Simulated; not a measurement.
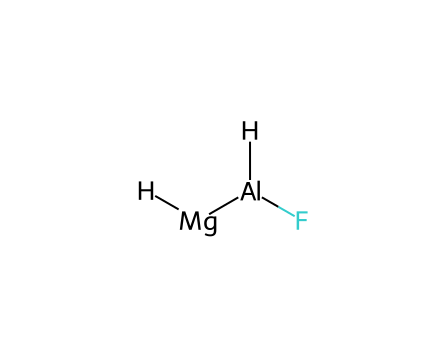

The picture comes from a calculation with the program.

A structural formula.

Question: Transcribe the drawing into SMILES.

Answer: [F][AlH][MgH]

Question: What is the molecular formula?

Answer: AlFH2Mg.

Question: An optimisation with PBE0-D4/def2-TZVP gave a structure of which point group?

Answer: Cs.

Timing: the PBE0-D4/def2-TZVP relaxation behind this (5 atoms in its input) took 16 s (wall time) on 2 threads of Arm Neoverse V2. The host was shared, so the time is rough. The program was a development build.
